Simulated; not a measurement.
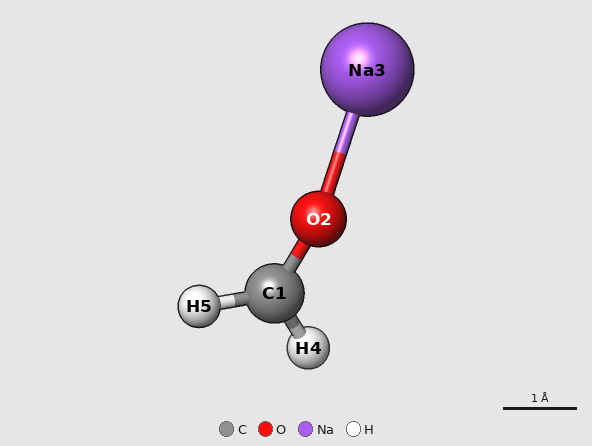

Atoms carry their numbers in the input. Charge 0, doublet. Computed geometry: PBE0-D4/def2-TZVP optimisation. No frequency run is at hand to confirm it as a minimum.

Give the bond lengths.

| bond | length (Å) |
| --- | --- |
| C1–O2 | 1.238 |
| C1–H4 | 1.099 |
| C1–H5 | 1.099 |
| O2–Na3 | 2.173 |

Cost: the PBE0-D4/def2-TZVP relaxation behind this (5 atoms in its input) took 36 s (wall time) on 2 threads of Arm Neoverse V2. The host was shared, so the time is rough. The program was a development build.
